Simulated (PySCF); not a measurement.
**Run report: W²⁺, atomic calculation**

W²⁺, configuration 1s2 2s2 2p6 3s2 3p6 3d10 4s2 4p6 4d10 4f14 5s2 5p6 5d3 6p1, multiplicity 5. Computed at this level: unrestricted BP86, x2c-TZVPPall, spin-free X2C-1e, Gaussian nucleus (PySCF).

## Input
```python
from pyscf import gto, scf, dft, mp, cc
import basis_set_exchange as bse
mol = gto.M(atom="W 0 0 0", charge=2, spin=4, symmetry="D2h",
            basis=gto.basis.parse(bse.get_basis("x2c-TZVPPall", elements=["W"], fmt="nwchem")),
            nucmod="G")
mf = dft.UKS(mol, xc="B88,P86").sfx2c1e()
mf.irrep_nelec = {'Ag': (9, 9), 'B1g': (3, 2), 'B2g': (3, 2), 'B3g': (3, 2), 'Au': (1, 1), 'B1u': (6, 6), 'B2u': (7, 6), 'B3u': (6, 6)}
mf.kernel()
```

The script is an equivalent of what the driver set up; the driver started from orbitals of its own, so the log can be shorter than this script's would be, and it computed the properties (radii, ⟨L²⟩, response) afterwards. It held the occupations shell by shell, which the script's counts by irreducible representation don't always enforce.

## The program's output (extracts)
```
damping factor = 0
level_shift factor = 0
DIIS = <class 'pyscf.scf.diis.CDIIS'>
diis_start_cycle = 1
diis_space = 10
diis_damp = 0
SCF conv_tol = 1e-09
SCF conv_tol_grad = None
number electrons alpha = 38  beta = 34
XC functionals = B88,P86
    A. D. Becke.,  Phys. Rev. A 38, 3098 (1988)
    J. P. Perdew.,  Phys. Rev. B 33, 8822 (1986)
cycle= 1 E= -16144.3278053598  delta_E= -0.0296  |g|= 0.318  |ddm|= 0.36
cycle= 2 E= -16144.3248697275  delta_E= 0.00294  |g|= 0.356  |ddm|= 0.261
cycle= 3 E= -16144.3361595421  delta_E= -0.0113  |g|= 0.00689  |ddm|= 0.152
cycle= 4 E= -16144.3361714472  delta_E= -1.19e-05  |g|= 0.00109  |ddm|= 0.00796
cycle= 5 E= -16144.3361716027  delta_E= -1.56e-07  |g|= 5.02e-05  |ddm|= 0.000641
cycle= 6 E= -16144.3361716031  delta_E= -3.33e-10  |g|= 1.15e-06  |ddm|= 4.39e-05
converged SCF energy = -16144.3361716031  <S^2> = 6.0009503  2S+1 = 5.0003801
```

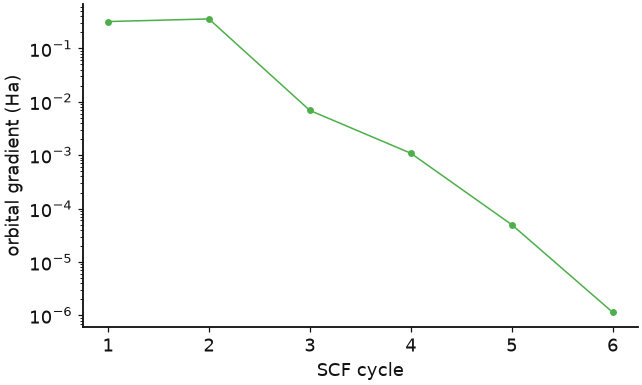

Fig. 1: Convergence: orbital gradient against the SCF cycle. The residual falls almost steadily, with no more than small rises or pauses. It goes from 0.32 to 1.2×10⁻⁶ in 6 steps.

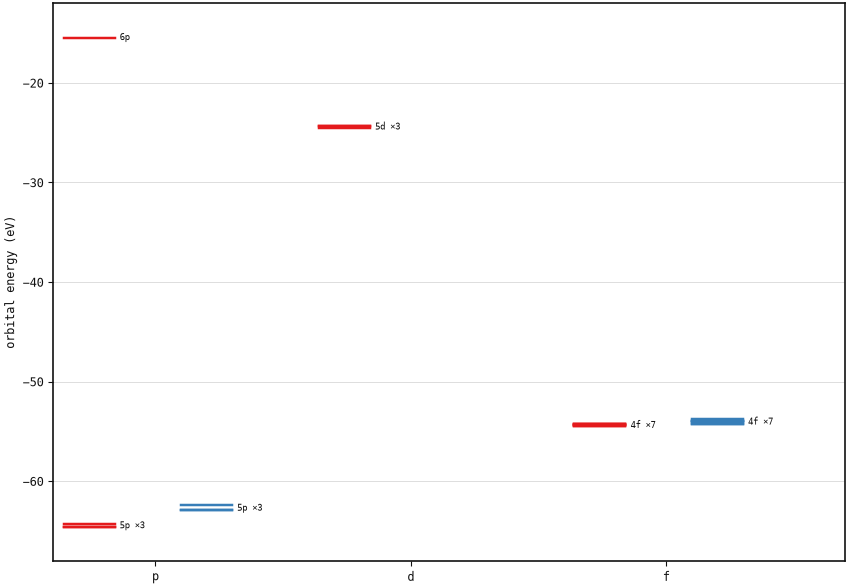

Fig. 2: Orbital energies of the mean field, from the top down to −64.6 eV, by angular momentum, α spin at the left of each column and β at the right; ×n counts the orbitals under one label. Empty levels that the record names by l alone aren't drawn. The highest filled orbital is 6p α at −15.5 eV, the lowest empty one d α at −23.7 eV.

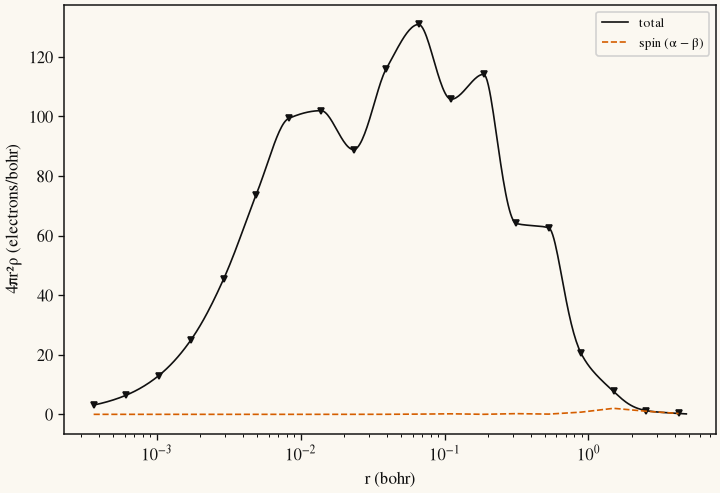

Fig. 3: Spherically averaged radial density 4πr²ρ of the mean field and its spin part; markers are the stored points, which are sparse, and the line is a monotone interpolation between them. The largest stored value is 131 electrons/bohr at r = 0.066 bohr. Root-mean-square radii of the shells: 4d 0.550, 4f 0.680, 5s 1.13, 5p 1.31, 5d 1.95, 6p 3.54 bohr.

## Results in brief

```tsv
quantity	value
outcome	converged
total energy	−16144.3362 hartree
⟨S²⟩	6.001
⟨L²⟩	14.01
SCF iterations	6
hardware	1 CPU thread, shared host
CPU time	4 s (integrals apart)
```

## Remarks

The driver held the occupations shell by shell, and empty d and s levels lie below the filled 6p. Radii and densities are those of the two-component orbitals, without the picture-change correction, so the innermost s shells come out slightly too small (about 1 % for 1s near Z = 40, more for heavier atoms). This is not the ground configuration of the species. ⟨L²⟩ departs from that of the intended term, so the determinant mixes terms.
